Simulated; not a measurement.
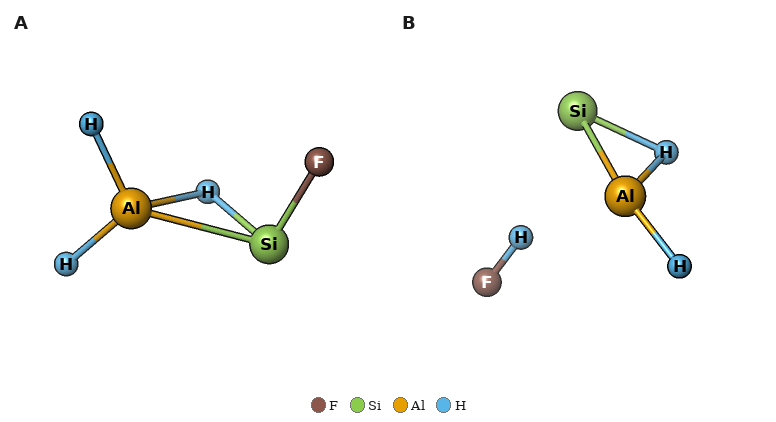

2 stationary structures of one formula. State: charge −1, singlet. Geometries: PBE-D4/def2-SVPD. Electronic energies: PBE-D4/def2-SVPD, without zero-point energy. No frequency run is at hand to confirm each as a minimum.

Which is lowest in energy, and by how much?

Answer. A is lowest (C1); B lies 32.7 kcal/mol above it (C1).

Run times: of two timed runs behind this (inputs of 6 atoms), the shorter took 15 s of wall time and the longer 37 s, on 2 threads of Arm Neoverse V1. The hosts were shared, and the program was a development build.
